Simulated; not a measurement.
# Where Ba sits on Rh(111)

Ba atoms on one face of a Rh(111) slab of four planes, one for every four atoms of the outermost plane. The atoms were relaxed with PBE. Deeper planes are drawn paler.

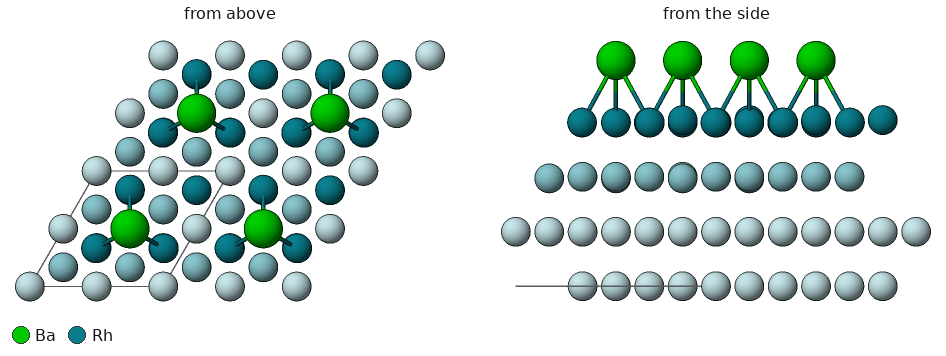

Each Ba sits in a hollow between three atoms, 2.48 Å above the outermost plane of Rh, with Ba–Rh distances of 2.96 Å. No atom of the second plane lies below it, which makes it the fcc hollow. Whether another site would be lower in energy isn't told by this run.

Run time: 4.4 min on 4 threads of Arm Neoverse V1, shared host (relaxation of atoms and DOS, PBE, BaRh16, 17 atoms, k-mesh 6×6×1, cutoff 420 eV).
